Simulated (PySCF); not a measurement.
C$_{7}$H$_{11}$O$_{2}$P (SMILES C=CP1(=O)CCC(=O)CC1)

| atom | x (Å) | y (Å) | z (Å) |
| --- | --- | --- | --- |
| C | -3.2008 | 1.2064 | -0.1484 |
| C | -2.1495 | 0.7883 | 0.5353 |
| P | -0.6722 | 0.2661 | -0.3743 |
| O | -0.7737 | 0.3567 | -1.8343 |
| C | -0.2640 | -1.4217 | 0.2366 |
| C | 1.1173 | -1.7700 | -0.3198 |
| C | 2.1651 | -0.8195 | 0.2190 |
| O | 3.0448 | -1.1759 | 0.9603 |
| C | 2.0128 | 0.6171 | -0.2330 |
| C | 0.7295 | 1.2274 | 0.3322 |
| H | -4.1162 | 1.5313 | 0.3197 |
| H | -3.1596 | 1.2305 | -1.2265 |
| H | -2.1307 | 0.7432 | 1.6142 |
| H | -0.2691 | -1.4595 | 1.3260 |
| H | -1.0128 | -2.1185 | -0.1477 |
| H | 1.3924 | -2.7926 | -0.0510 |
| H | 1.0823 | -1.6799 | -1.4090 |
| H | 2.8858 | 1.1872 | 0.0934 |
| H | 1.9532 | 0.6421 | -1.3245 |
| H | 0.7246 | 1.1914 | 1.4216 |
| H | 0.6317 | 2.2669 | 0.0096 |

Geometry: GFN2-xTB.

The calculation used PBE0/pcSseg-1, SCF density, gas phase, non-relativistic in PySCF 2.14.0.

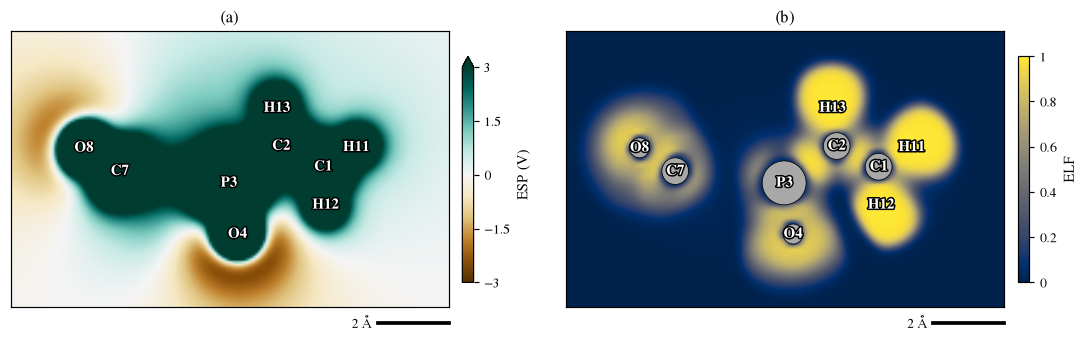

Figure 1. (a) molecular electrostatic potential; (b) electron localisation function on the plane of atoms C2, C1 and H12. Grey discs cover the atomic cores in the ELF map.

**Describe what can be read from this map.**

- Atoms in the plane: C, P, O and H.
- C–O (1.20 Å): the ELF peaks at about 0.85 between the atoms; a short, multiple covalent bond.
- C–C (1.32 Å): the ELF peaks at about 0.90 between the atoms; a multiple bond.
- P–O (1.47 Å): the ELF peaks at about 0.85 between the atoms, as expected for a short, strongly polar bond.
- C–P (1.81 Å): the ELF peaks at about 0.95 between the atoms (a covalent bond).
- C–H (1.08 Å): the ELF climbs to about 1 towards the hydrogen, as it does in any bond to H (an ordinary covalent bond to hydrogen).
- The ELF also peaks beside O4 and O8, away from the bonds: lone-pair regions.
- In this plane, outside the dense part of the molecule, the potential is most negative (−2.5 V) near O4.

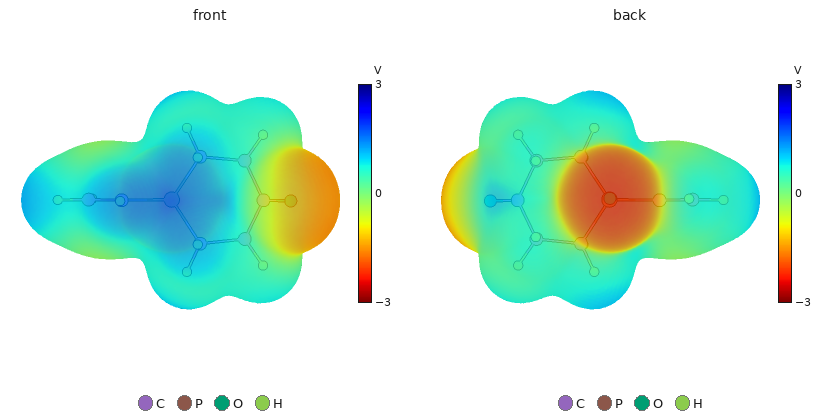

Figure 2. The electrostatic potential painted on the density surface at 0.002 e/bohr³, seen from the front and from behind; red is negative and blue positive.

**Where is the surface potential most negative and most positive?**

The most negative region (about −2.1 V) lies over O4, the most positive (about +1.4 V) over the C, H and P atoms. O4 is a likely acceptor of a hydrogen bond.

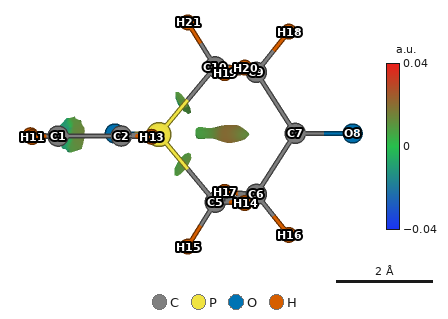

Figure 3. Non-covalent interaction (NCI) plot: the surface where the reduced density gradient is 0.5, for densities under 0.05 a.u., coloured by sign(λ₂)ρ; seen at a tilt.

**Which non-covalent interactions does the plot reveal?**

Near H12, O4 and C1: mostly steric crowding (olive to red); near H17, O4 and C6: mostly steric crowding (olive to red); near H19, O4 and C9: mostly steric crowding (olive to red); inside the ring or cage of P3, C5, C6, C7, C9 and C10: steric crowding (red).

Cost: the PBE0/pcSseg-1 NMR shielding run behind this (21 atoms in its input) took 64 s of wall time on one thread of Arm Neoverse V1, with a peak memory of 1.1 GiB. The host was shared with other jobs.
